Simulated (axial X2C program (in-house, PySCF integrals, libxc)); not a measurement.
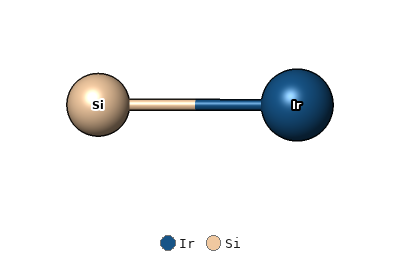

Figure 1. The molecule at the reference distance of 2.096 Å.

# Run report: IrSi, relativistic diatomic calculation

System: IrSi, single determinant with M_S = 1/2 and |Λ| = 0 (not the lowest found).
Method: PBE0, spin-free X2C-1e, Ir dyall-cv3z, Si dyall-v3z (cores contracted) (axial X2C program (in-house, PySCF integrals, libxc)).

### Input file
```
{"zs": [77, 14], "q": 0, "bas": ["dyall-cv3z", "dyall-v3z"], "levels": ["PBE0", "HF", "PBEsol"], "cc": true, "r0": 2.38, "thr": -2.0, "nmax": 90, "npts": 10, "nst": 2, "ntry": 6}
```

The line is the task of a batch: nuclear charges, charge, bases, the levels to run, a first guess of the distance and further settings. This report covers PBE0 without spin-orbit coupling. The log is that of the reference distance 2.096 Å, started from orbitals converged before.

Hardware: 1 thread of Arm Neoverse V2, 24 GiB of memory available, shared host.

The run was one of a batch that the task file lists, launched with:
```bash
python <driver script> task.json out
```

### Output
```
spin-free X2C-1e  PBE0
basis functions 224  fitting functions 1180  grid points 5078
iter        total energy     max residual
   1     -18119.516250174     2.94e-06
   2     -18119.516250175     3.98e-06
converged
one-electron -25400.14868855  Coulomb 7382.18100049  exact exchange -91.94660724  xc functional -281.76466163  nuclear repulsion 272.16270676
```

### The points of the curve

| R (Å) | E (hartree) | dipole (D; origin at the first atom, positive when the second is positive) | highest filled (eV) | lowest empty (eV) |
| --- | --- | --- | --- | --- |
| 1.970 | −18119.510931 | −0.35 | −5.60 | −3.42 |
| 2.033 | −18119.515966 | −0.32 | −5.56 | −3.38 |
| 2.096 | −18119.516250 | −0.25 | −5.52 | −3.32 |
| 2.169 | −18119.512122 | −0.15 | −5.46 | −3.24 |
| 2.243 | −18119.504544 | −0.03 | −5.40 | −3.17 |

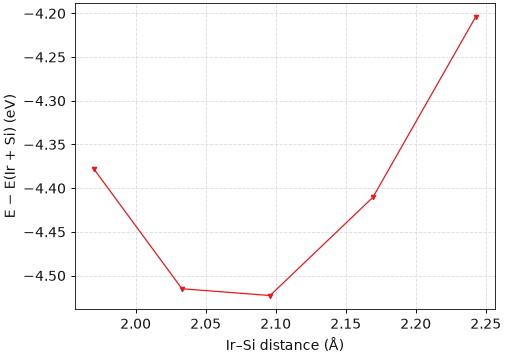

Figure 2. Energy at 5 bond lengths, for one set of occupations held fixed; the line joins the points. A polynomial of degree 3 through 5 points gives rₑ = 2.068 Å, ωₑ = 556.0 cm⁻¹ and Bₑ = 0.1613 cm⁻¹. The minimum lies 4.53 eV below Ir + Si, each computed as one determinant at the same level.

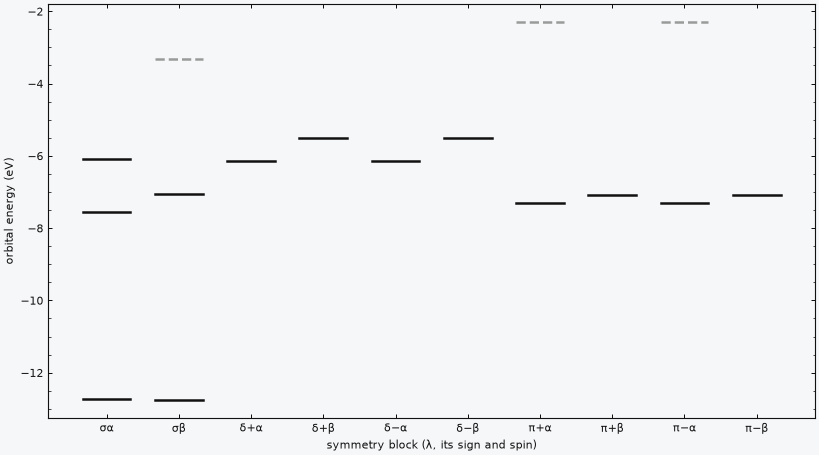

Figure 3. Orbital energies near the frontier at 2.10 Å, filled (solid) and empty (dashed); a label such as π−α means λ = −1 and α spin. The highest filled orbital (δ+β; 99 % Ir d) lies at −5.52 eV, the lowest empty one (σβ; 44 % Ir s, 35 % Ir d) at −3.32 eV.

### Key numbers

```tsv
quantity	value
outcome	converged
bond length rₑ	2.068 Å
ωₑ	556.0 cm⁻¹
energy at the minimum	−18119.51663 hartree
depth below the fragments	4.53 eV
largest ⟨S²⟩ along the curve	0.79
wall time	4 s
```

### Notes

Limits: 5 of the 10 points asked for were kept.
